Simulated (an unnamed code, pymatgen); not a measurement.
**Powder pattern of KZr**

Space group P-6m2 (no. 187), a = 3.2322 Å, c = 6.9585 Å.

```csv
site,atom,x,y,z
1e,Zr,2/3,1/3,0
1b,K,0,0,1/2
```

The structure is made up (other elements in a known structure type) and was relaxed with DFT (PBE) in that symmetry; it need not be stable.

Give the powder pattern for neutrons of λ = 2.0775 Å, 2θ from 0° to 80° (lines of intensity 0.1 or more; no thermal factor).

| 2θ (°) | d (Å) | I | hkl |
| --- | --- | --- | --- |
| 17.170 | 6.9585 | 14.8 | 001 |
| 34.742 | 3.4793 | 37.0 | 002 |
| 43.566 | 2.7991 | 24.2 | 100 |
| 47.156 | 2.5969 | 100.0 | 101 |
| 53.209 | 2.3195 | 1.8 | 003 |
| 56.886 | 2.1809 | 31.1 | 102 |
| 71.127 | 1.7860 | 53.3 | 103 |
| 73.326 | 1.7396 | 11.0 | 004 |
| 79.995 | 1.6161 | 29.9 | 110 |

The strongest lines are 101 at 47.16°, 103 at 71.13° and 002 at 34.74°. Calculated with pymatgen: kinematic powder neutron diffraction, constant wavelength, bound coherent scattering lengths of natural elements, Lorentz factor 1/(sin² θ cos θ), nuclear scattering alone.

Intensity goes as |F|² × multiplicity × Lorentz factor, with F = Σ b exp(−B s²) × Σ exp 2πi(hx + ky + lz) over the elements, s = sin θ/λ (b in fm):

| hkl | s (Å⁻¹) | Zr: b·T × phase sum | K: b·T × phase sum | abs F | m | L | I |
| --- | --- | --- | --- | --- | --- | --- | --- |
| 101 | 0.193 | 7.16 × (-0.50-0.87i) | 3.67 × (-1.00) | 9.5 | 12 | 6.8 | 100.0 |
| 102 | 0.229 | 7.16 × (-0.50-0.87i) | 3.67 × (1.00) | 6.2 | 12 | 5.0 | 31.1 |
| 002 | 0.144 | 7.16 × (1.00) | 3.67 × (1.00) | 10.8 | 2 | 11.8 | 37.0 |

For 101, |F| is 88 % of what all atoms in phase would give; for 102 it is 57 %.

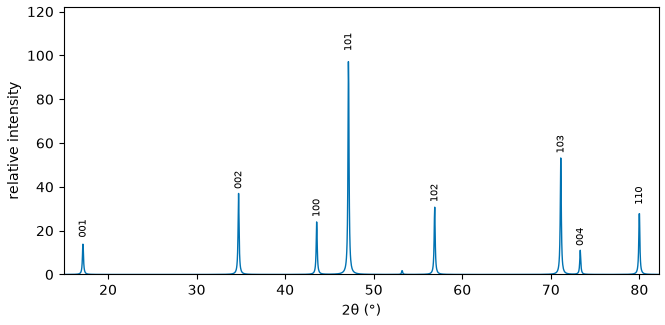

The lines, drawn with a common width; the strongest carry their indices.

Wall times of the underlying runs (KZr), all on 4 threads of Arm Neoverse V2, shared host:

| program | run | level | atoms | k-mesh | cutoff | wall time |
| --- | --- | --- | --- | --- | --- | --- |
| pymatgen | neutron powder pattern | – | – | – | – | 1.2 s |
| unnamed code | cell relaxation | PBE | 2 | 8×8×4 | 420 eV | 6.6 s |

[Logs are printed without paths, hosts, clocks, repeated set-up lines and the standing remarks that a program may print on its own settings, such as how far it seeks lower states.]

[A formula made up here can match a known compound.]
